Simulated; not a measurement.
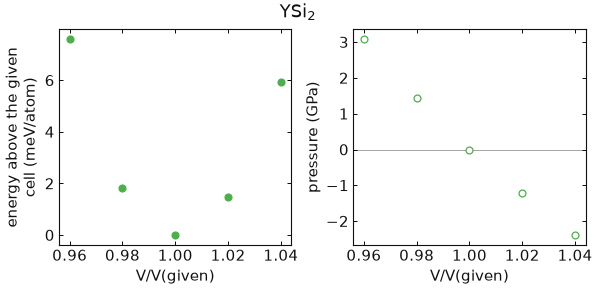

The picture above shows the energy above the given cell and pressure against V/V(given) for YSi₂, space group P6/mmm (No. 191) (cell built by us, not taken from a database).

Cell as given: a = 4.149 Å, b = 4.149 Å, c = 4.092 Å, α = 90.00°, β = 90.00°, γ = 120.00°; 3 atoms.

Method: plane-wave density functional theory, PAW datasets, Gaussian smearing 0.05 eV: equation of state, the given zero-pressure cell scaled in volume with shape and atoms relaxed. Level: BLYP, no spin polarisation. The state reached is without moments.

exact exchange fraction 0; fraction rule fixed; exchange screening 0 1/Å; wave cutoff 420 eV; k mesh 8×8×6.

V(given) is 20.34 Å³/atom.

Question: Where is the energy above the given cell lowest, and are there other minima?

Answer: The lowest computed point is at V/V(given) 1.00 (0.00 meV/atom), and no other minimum shows among the points.

Question: How does the pressure vary with V/V(given)?

Answer: It falls from 3.08 GPa at V/V(given) 0.96 to −2.39 GPa at 1.04, and changes sign near 1.00.

Question: What does the calculation give for the bulk modulus?

Answer: 66 GPa.

Question: What does the calculation give for the bulk modulus pressure slope?

Answer: 5.97.

Timing: 5 of the runs behind this (BLYP fixed-volume relaxation; inputs of 3 atoms) took 1.4 to 3.7 s of wall time each (median 2.2 s), on 4 threads of Arm Neoverse V1. Launch command: `dft run input.yaml --threads 4 --pin off --max-ram 8192MiB --backend cpu --events-out ev --progress --plain --runs-dir out`. The hosts were shared, and the program was a development build.
